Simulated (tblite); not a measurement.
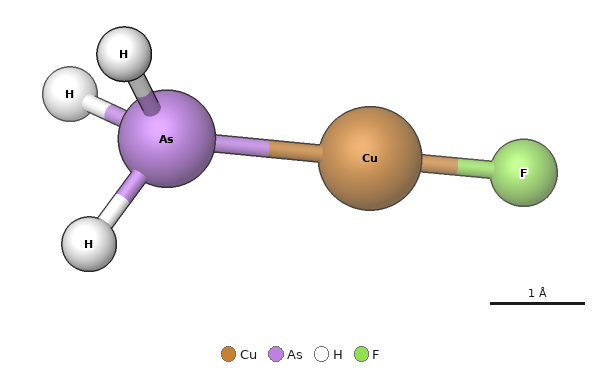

Fig. 1: The structure as given in the input (ball-and-stick view, seen at a tilt). Sticks mark near contacts. Bond lengths as drawn: As–Cu 2.26 Å, As–H 1.48 Å and Cu–F 1.71 Å.

CuAsH$_{3}$F (charge +1): molecular dynamics

The run: molecular dynamics of CuAsH$_{3}$F (Cu(AsH3)F), charge +1, multiplicity 2. Method and program: IPEA1-xTB, R-SCC, GB solvent (tblite 0.8.0).

The geometry comes from this level: GFN2-xTB.

## What the program printed
```
Time[ps]      Etot[eV]     Epot[eV]     Ekin[eV]    T[K]
0.0000        -383.3918    -383.4862       0.0944   121.7
0.0050        -383.3925    -383.5563       0.1638   211.2
0.0100        -383.3926    -383.5788       0.1862   240.1
0.0150        -383.3917    -383.4820       0.0903   116.5
0.0200        -383.3915    -383.4559       0.0644    83.0
0.0250        -383.3920    -383.5224       0.1305   168.2
0.0300        -383.3926    -383.5612       0.1686   217.4
0.0350        -383.3923    -383.5058       0.1135   146.3
0.0400        -383.3917    -383.4896       0.0979   126.2
0.0450        -383.3917    -383.5370       0.1453   187.3
0.0500        -383.3920    -383.5014       0.1093   141.0
0.0550        -383.3925    -383.4892       0.0967   124.7
0.0600        -383.3924    -383.5095       0.1170   150.9
0.0650        -383.3917    -383.4647       0.0729    94.0
0.0700        -383.3917    -383.4376       0.0459    59.2
0.0750        -383.3922    -383.5059       0.1137   146.6
0.0800        -383.3925    -383.5700       0.1775   228.8
0.0850        -383.3922    -383.5041       0.1120   144.4
0.0900        -383.3916    -383.4316       0.0400    51.6
0.0950        -383.3919    -383.4848       0.0930   119.9
0.1000        -383.3922    -383.5107       0.1185   152.7
Energy: -8843.966531 kcal/mol
Dipole: 1.7382 D
Cu1 +0.7470
As2 +0.1577
H3 +0.1410
H4 +0.1404
H5 +0.1535
F6 -0.3395
Final positions (angstrom):
Cu     0.053283    -0.090701    -1.597332
As    -0.010343     0.025404     0.612589
H      0.659741    -0.989761     1.471659
H     -1.348447    -0.192454     1.153448
H      0.326717     1.193078     1.430604
F     -0.114946     0.210670    -3.336459
```

## Trajectory as extended XYZ (Å, eV, eV/Å), 21 frames, from step=0 to step=200
```
6
Properties=species:S:1:pos:R:3:forces:R:3 step=0 time_fs=0.0 energy=-383.48625 temperature=121.7
Cu   -0.0013    0.0070   -1.6280    0.0078  -0.0174   1.1908
As    0.0029   -0.0104    0.6350   -0.0076   0.0242   1.4100
H     0.7858   -0.9770    1.4452   -0.3231   0.3946  -0.7480
H    -1.2282   -0.1998    1.4414    0.4888   0.0602  -0.7328
H     0.4448    1.1534    1.4432   -0.1640  -0.4659  -0.7342
F    -0.0040    0.0267   -3.3368   -0.0019   0.0043  -0.3857
6
Properties=species:S:1:pos:R:3:forces:R:3 step=10 time_fs=5.0 energy=-383.55632 temperature=211.2
Cu    0.0028   -0.0040   -1.6271    0.0342   0.0771   1.1360
As    0.0031   -0.0047    0.6353   -0.4612  -0.0676  -0.0968
H     0.7294   -0.9857    1.3878    0.3341  -0.3302  -0.0704
H    -1.2412   -0.2411    1.3549    0.0286   0.0940  -0.3278
H     0.4220    1.1152    1.4394    0.0720   0.2440  -0.1920
F    -0.0137    0.0459   -3.3333   -0.0078  -0.0173  -0.4489
6
Properties=species:S:1:pos:R:3:forces:R:3 step=20 time_fs=10.0 energy=-383.57879 temperature=240.1
Cu    0.0071   -0.0148   -1.6219    0.0925   0.1869   0.7981
As    0.0024    0.0007    0.6352    0.2960  -0.4909  -1.0083
H     0.7341   -1.0513    1.2999    0.0953   0.0548   0.0446
H    -1.2728   -0.2681    1.2045   -0.5691  -0.0006   0.3491
H     0.4170    1.1342    1.3948    0.1029   0.2986   0.1867
F    -0.0235    0.0648   -3.3354   -0.0175  -0.0488  -0.3701
6
Properties=species:S:1:pos:R:3:forces:R:3 step=30 time_fs=15.0 energy=-383.48205 temperature=116.5
Cu    0.0117   -0.0249   -1.6137    0.1015   0.3085   0.3960
As    0.0020    0.0046    0.6323   -0.4837  -0.3711  -0.0383
H     0.7617   -1.1060    1.2277   -0.4050   0.6870   0.0492
H    -1.3817   -0.2837    1.1160    1.1286   0.3146   0.0228
H     0.4278    1.2015    1.3800   -0.3239  -0.8470  -0.2617
F    -0.0336    0.0831   -3.3420   -0.0175  -0.0920  -0.1680
6
Properties=species:S:1:pos:R:3:forces:R:3 step=40 time_fs=20.0 energy=-383.45585 temperature=83.0
Cu    0.0167   -0.0338   -1.6041    0.1020   0.3888  -0.2025
As    0.0003    0.0073    0.6282    0.1063  -0.3162  -2.2911
H     0.7318   -1.0527    1.1890    0.5076  -0.6945   0.7997
H    -1.3109   -0.2432    1.0570   -1.0592  -0.1873   0.7738
H     0.3891    1.1421    1.3418    0.3472   0.9434   0.7848
F    -0.0438    0.1003   -3.3507   -0.0039  -0.1343   0.1352
6
Properties=species:S:1:pos:R:3:forces:R:3 step=50 time_fs=25.0 energy=-383.52244 temperature=168.2
Cu    0.0221   -0.0413   -1.5951    0.0531   0.4010  -0.4435
As   -0.0013    0.0091    0.6189   -0.0754  -0.3140   0.6466
H     0.7585   -1.0725    1.2893   -0.5310   0.7326  -0.1754
H    -1.3635   -0.2219    1.1382    0.7313   0.0841  -0.0087
H     0.3920    1.1892    1.4159   -0.1998  -0.7397  -0.4679
F    -0.0541    0.1157   -3.3576    0.0217  -0.1640   0.4489
6
Properties=species:S:1:pos:R:3:forces:R:3 step=60 time_fs=30.0 energy=-383.56121 temperature=217.4
Cu    0.0276   -0.0472   -1.5878   -0.0206   0.3598  -0.7061
As   -0.0031    0.0099    0.6105   -0.6565  -0.2953   0.3034
H     0.7018   -0.9778    1.3776    0.1757  -0.2642   0.0662
H    -1.3129   -0.1925    1.2354    0.2892   0.0133  -0.2491
H     0.3709    1.1320    1.4208    0.1590   0.3630  -0.0853
F    -0.0641    0.1291   -3.3590    0.0532  -0.1766   0.6709
6
Properties=species:S:1:pos:R:3:forces:R:3 step=70 time_fs=35.0 energy=-383.50580 temperature=146.3
Cu    0.0331   -0.0518   -1.5831   -0.0579   0.2823  -0.7880
As   -0.0063    0.0096    0.6029    0.5023  -0.1738   0.4799
H     0.6745   -0.9242    1.4728    0.2522  -0.2234  -0.2600
H    -1.2318   -0.1638    1.2982   -0.9513  -0.1027   0.0960
H     0.3836    1.1453    1.3979    0.1799   0.3868  -0.2415
F    -0.0735    0.1403   -3.3520    0.0747  -0.1691   0.7136
6
Properties=species:S:1:pos:R:3:forces:R:3 step=80 time_fs=40.0 energy=-383.48961 temperature=126.2
Cu    0.0384   -0.0553   -1.5814   -0.1265   0.1987  -0.6694
As   -0.0087    0.0089    0.5974   -0.2671   0.0680   2.1994
H     0.7008   -0.9200    1.5082   -0.2030   0.3816  -0.6944
H    -1.2974   -0.1492    1.3466    0.7733   0.1770  -0.7560
H     0.4315    1.2364    1.3203   -0.2645  -0.6825  -0.6268
F    -0.0819    0.1493   -3.3361    0.0877  -0.1426   0.5472
6
Properties=species:S:1:pos:R:3:forces:R:3 step=90 time_fs=45.0 energy=-383.53702 temperature=187.3
Cu    0.0432   -0.0581   -1.5822   -0.1661   0.0768  -0.6050
As   -0.0118    0.0081    0.5972    0.0070  -0.2057  -1.0271
H     0.7139   -0.8702    1.4226    0.6340  -0.7071   0.5873
H    -1.2546   -0.1031    1.2590   -0.8761  -0.0165   0.3819
H     0.4417    1.2320    1.1290    0.3128   0.9456   0.4881
F    -0.0892    0.1565   -3.3136    0.0884  -0.0931   0.1748
6
Properties=species:S:1:pos:R:3:forces:R:3 step=100 time_fs=50.0 energy=-383.50135 temperature=141.0
Cu    0.0473   -0.0606   -1.5852   -0.1871  -0.0440  -0.1660
As   -0.0146    0.0071    0.5959    0.5221   0.2143   0.4822
H     0.8109   -0.9087    1.4079   -0.5977   0.6468  -0.2207
H    -1.3322   -0.0524    1.2187    0.5257   0.0223   0.0600
H     0.4857    1.3412    1.0070   -0.3352  -0.8208   0.1563
F    -0.0954    0.1626   -3.2889    0.0722  -0.0186  -0.3117
6
Properties=species:S:1:pos:R:3:forces:R:3 step=110 time_fs=55.0 energy=-383.48917 temperature=124.7
Cu    0.0508   -0.0633   -1.5888   -0.2115  -0.1479   0.2042
As   -0.0160    0.0066    0.5951   -0.3408   0.3371  -0.5139
H     0.8117   -0.8471    1.3804    0.0112  -0.1356   0.5186
H    -1.3365   -0.0017    1.2117    0.5321  -0.0707   0.0979
H     0.4749    1.3225    0.9401   -0.0427  -0.0292   0.4257
F    -0.1007    0.1685   -3.2682    0.0516   0.0464  -0.7326
6
Properties=species:S:1:pos:R:3:forces:R:3 step=120 time_fs=60.0 energy=-383.50947 temperature=150.9
Cu    0.0535   -0.0664   -1.5917   -0.1766  -0.1968   0.5170
As   -0.0177    0.0068    0.5926    0.8570  -0.0746  -0.6325
H     0.8016   -0.8001    1.4565   -0.1007  -0.0607   0.1527
H    -1.2651    0.0331    1.2486   -0.7731  -0.1385   0.5367
H     0.4580    1.3044    0.9712    0.1623   0.3939   0.3392
F    -0.1053    0.1749   -3.2565    0.0310   0.0769  -0.9131
6
Properties=species:S:1:pos:R:3:forces:R:3 step=130 time_fs=65.0 energy=-383.46467 temperature=94.0
Cu    0.0554   -0.0704   -1.5927   -0.1792  -0.1488   0.6969
As   -0.0177    0.0073    0.5889    0.0718   0.8032   1.7681
H     0.7717   -0.7718    1.5672   -0.4351   0.2878  -0.6396
H    -1.2935    0.0356    1.3647    0.8267  -0.1329  -0.6818
H     0.4653    1.3452    1.0703   -0.3160  -0.8718  -0.3286
F    -0.1095    0.1822   -3.2560    0.0319   0.0626  -0.8150
6
Properties=species:S:1:pos:R:3:forces:R:3 step=140 time_fs=70.0 energy=-383.43755 temperature=59.2
Cu    0.0568   -0.0748   -1.5912   -0.1703  -0.0857   0.3981
As   -0.0172    0.0100    0.5894    0.0219   0.0652  -0.5107
H     0.6788   -0.7162    1.5756    0.7812  -0.9222   0.4355
H    -1.2040    0.0074    1.3633   -1.0425  -0.0889   0.0855
H     0.4236    1.2505    1.1162    0.3608   1.0210   0.1222
F    -0.1133    0.1903   -3.2658    0.0490   0.0106  -0.5306
6
Properties=species:S:1:pos:R:3:forces:R:3 step=150 time_fs=75.0 energy=-383.50591 temperature=146.6
Cu    0.0574   -0.0796   -1.5881   -0.1580   0.0312   0.0467
As   -0.0164    0.0132    0.5903    0.3106   0.1018   1.7821
H     0.7014   -0.8041    1.6060   -0.2743   0.3321  -0.8692
H    -1.2744   -0.0417    1.3401    0.2014   0.0127  -0.4734
H     0.4318    1.2980    1.1610   -0.1539  -0.4170  -0.3327
F    -0.1165    0.1985   -3.2821    0.0742  -0.0607  -0.1535
6
Properties=species:S:1:pos:R:3:forces:R:3 step=160 time_fs=80.0 energy=-383.57000 temperature=228.8
Cu    0.0575   -0.0843   -1.5850   -0.1650   0.1834  -0.4416
As   -0.0149    0.0165    0.5955   -0.4532   0.3052   0.5076
H     0.6960   -0.8559    1.4858    0.1427  -0.1382   0.1168
H    -1.3364   -0.0881    1.2329    0.5156   0.0905  -0.2617
H     0.4209    1.2966    1.1482   -0.1392  -0.3011  -0.0664
F    -0.1187    0.2059   -3.3005    0.0990  -0.1397   0.1453
6
Properties=species:S:1:pos:R:3:forces:R:3 step=170 time_fs=85.0 energy=-383.50413 temperature=144.4
Cu    0.0569   -0.0882   -1.5835   -0.1069   0.3311  -0.8473
As   -0.0141    0.0204    0.6021    0.5903  -0.7332  -1.0097
H     0.7188   -0.9363    1.3801    0.0069   0.0120   0.3400
H    -1.3313   -0.1210    1.0845   -0.8260  -0.0763   0.6239
H     0.3917    1.2630    1.1360    0.2314   0.6757   0.5525
F    -0.1197    0.2116   -3.3172    0.1042  -0.2094   0.3407
6
Properties=species:S:1:pos:R:3:forces:R:3 step=180 time_fs=90.0 energy=-383.43164 temperature=51.6
Cu    0.0560   -0.0909   -1.5851   -0.0782   0.4795  -0.8220
As   -0.0124    0.0227    0.6063   -0.1799  -0.1286   0.4653
H     0.7388   -1.0061    1.3520   -0.5707   0.7643  -0.0425
H    -1.4222   -0.1589    1.0464    1.0459   0.1495   0.1220
H     0.3912    1.3135    1.2184   -0.3164  -1.0080  -0.1726
F    -0.1193    0.2146   -3.3296    0.0992  -0.2567   0.4496
6
Properties=species:S:1:pos:R:3:forces:R:3 step=190 time_fs=95.0 energy=-383.48484 temperature=119.9
Cu    0.0547   -0.0918   -1.5898   -0.0462   0.5411  -0.7924
As   -0.0112    0.0245    0.6110   -0.2512  -0.2051  -1.5127
H     0.6672   -0.9547    1.3488    0.5537  -0.7790   0.8453
H    -1.3460   -0.1717    1.0569   -0.6165  -0.0723   0.4508
H     0.3413    1.2049    1.2917    0.2631   0.7935   0.4777
F    -0.1178    0.2144   -3.3363    0.0971  -0.2783   0.5313
6
Properties=species:S:1:pos:R:3:forces:R:3 step=200 time_fs=100.0 energy=-383.51068 temperature=152.7
Cu    0.0533   -0.0907   -1.5973   -0.0253   0.5222  -0.3492
As   -0.0103    0.0254    0.6126    0.1255  -0.6317   1.0716
H     0.6597   -0.9898    1.4717   -0.3432   0.6361  -0.6042
H    -1.3484   -0.1925    1.1535    0.1909   0.0655  -0.1126
H     0.3267    1.1931    1.4306   -0.0334  -0.3334  -0.5094
F    -0.1149    0.2107   -3.3365    0.0856  -0.2588   0.5037
```

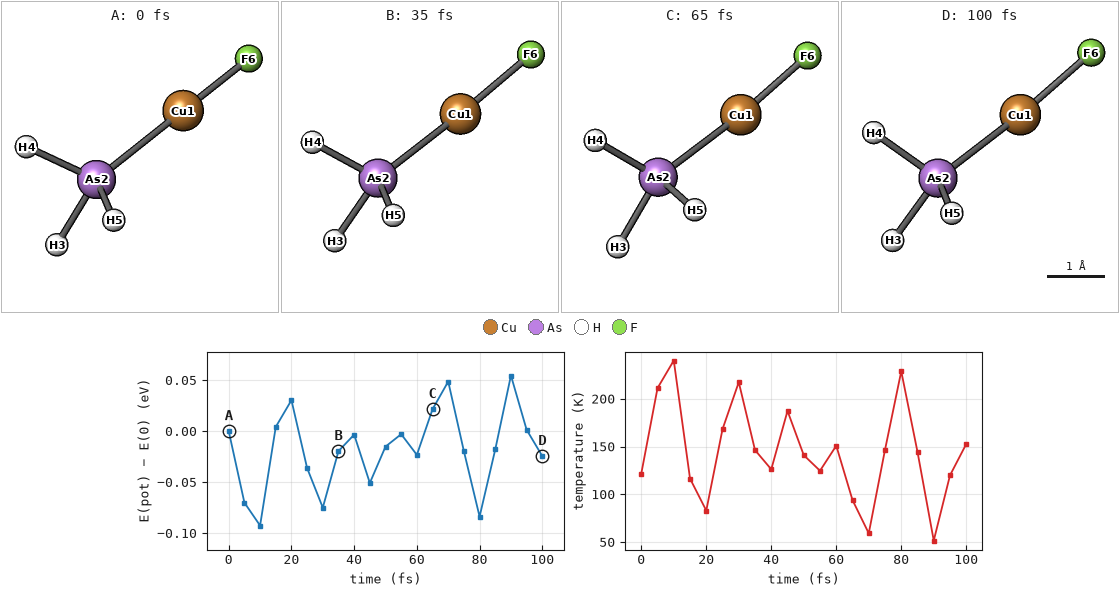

Fig. 2: Frames of the molecular dynamics (ball-and-stick, seen at a tilt) above the curves, on which the letters mark them. The trajectory kept here has 21 frames over 100 fs. The temperature starts at 122 K, ranges from 52 to 240 K and averages 129 K over the second half. The potential energy ends 0.024 eV below its first value. After an unweighted best fit of the last frame on the first, the root-mean-square displacement is 0.14 Å.

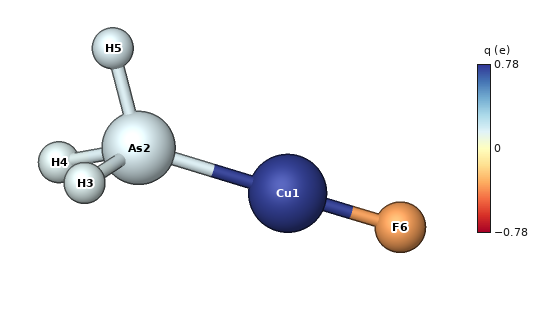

Fig. 3: Mulliken charges, as the colour of each atom (ball-and-stick view, seen at a tilt; atoms are numbered from 1 in the order of the input). By element: Cu +0.75, As +0.16, H +0.14 to +0.15 and F −0.34 e.

The run was set up as follows.

## Input (xtb_job.py)
```python
import json
import numpy as np
from ase.io import read
from tblite.ase import TBLite
from ase.units import kcal, mol as mol_
from ase.units import Debye
from ase import units
from ase.md.velocitydistribution import MaxwellBoltzmannDistribution, Stationary, ZeroRotation
from ase.md.verlet import VelocityVerlet

mol = read("molecule.xyz")
start = mol.get_positions()

mol.calc = TBLite(
    method="IPEA1-xTB",
    charge=1,
    multiplicity=2,
    solvation=("gb", 32.7, "still"),
    verbosity=0,
)
MaxwellBoltzmannDistribution(mol, temperature_K=100, rng=np.random.default_rng(536))
Stationary(mol)
ZeroRotation(mol)
dyn = VelocityVerlet(mol, timestep=0.5 * units.fs, trajectory="md.traj", logfile="-", loginterval=10)
dyn.run(200)
print(f"Energy: {mol.get_potential_energy() / (kcal / mol_):.6f} kcal/mol")
print(f"Dipole: {np.linalg.norm(mol.get_dipole_moment()) / Debye:.4f} D")
for a, q in zip(mol, mol.get_charges()):
    print(f"{a.symbol}{a.index + 1} {q:+.4f}")
print("Final positions (angstrom):")
for a in mol:
    print(f"{a.symbol:<2} {a.x:12.6f} {a.y:12.6f} {a.z:12.6f}")
json.dump(dict(energy=mol.get_potential_energy(), forces=mol.get_forces().tolist(), dipole=mol.get_dipole_moment().tolist(), charges=mol.get_charges().tolist(),
               symbols=mol.get_chemical_symbols(), start=start.tolist(), final=mol.positions.tolist()), open("results.json", "w"))
```

## File molecule.xyz
```
6

Cu    -0.001310     0.007030    -1.628010
As     0.002920    -0.010380     0.635010
H      0.785770    -0.976960     1.445190
H     -1.228190    -0.199810     1.441410
H      0.444790     1.153410     1.443210
F     -0.003980     0.026710    -3.336810
```

Launch command:
```bash
python xtb_job.py
```

## Results in brief

```csv
quantity,value
outcome,finished
mean temperature over the second half,129 K
trajectory,"21 frames kept, 100 fs"
potential energy (last step),−14.093758 hartree
largest force (last step),1.250 eV/Å
hardware,"1 thread of Arm Neoverse V1, 24 GiB of memory available, shared host"
wall time,1.2 s
peak memory,0.094 GiB
```

## Notes

So short a trajectory is not equilibrated.
